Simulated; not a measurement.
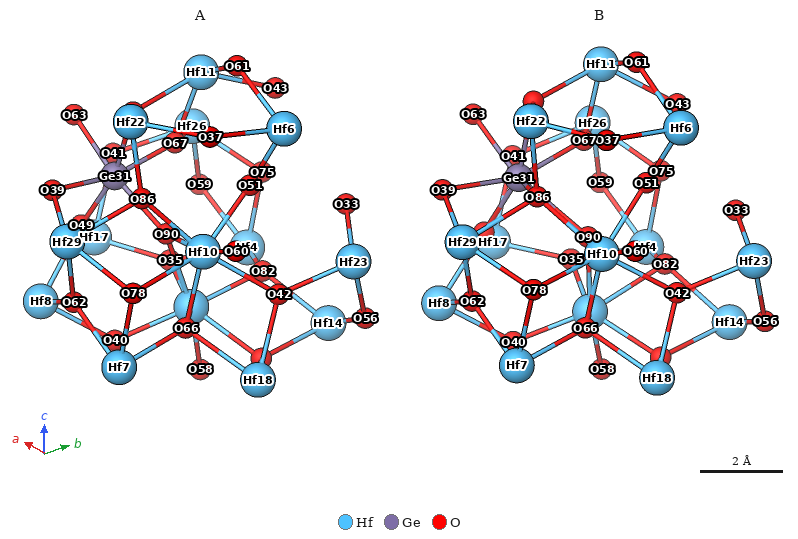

Two geometries of a defect cell of composition Hf$_{30}$GeO$_{64}$, drawn at one scale. One is the start of a relaxation, the other its converged end. Style: ball-and-stick. Shown: the atoms within 5.0 Å of the atom that moves most (axes of the cell of the calculation (origin shifted)), from a free direction.

All numbers below come from DFT, PBEsol, PAW, plane waves. (plane-wave cutoff 420 eV; k-point mesh 1 × 1 × 1; mesh shifted by (0.25, 0.25, 0.25); no spin polarisation; atoms relaxed in a fixed cell; force threshold 0.03 eV/Å; at most 80 steps)

> Which geometry has the lower energy?

Structure A is the relaxed one. Over 7 geometry steps the energy falls by 3.271 eV per cell of the calculation. Largest force component: 2.2 eV/Å at the start, 0.024 eV/Å at the end. An O atom moves most: 0.60 Å along [3 −2 0]. By element the largest moves are O 0.60 Å, Ge 0.24 Å, Hf 0.20 Å. The cell stays as it was. Some distances before and after: Ge–O 2.137 → 2.869 Å, Ge–O 2.243 → 1.931 Å, Ge–O 2.169 → 1.971 Å, Hf–O 2.286 → 2.092 Å. Bonds break, among them: Ge–O (2.14 → 2.87 Å). Bond angles that change, for instance: Hf–O–Ge 102.5° → 125.2°, O–Ge–O 125.4° → 105.7°, O–Ge–O 150.3° → 166.2°. The run took 14 s on 1 × NVIDIA GB200 with 8 threads of Arm Neoverse-V2, peak memory 2 GiB.
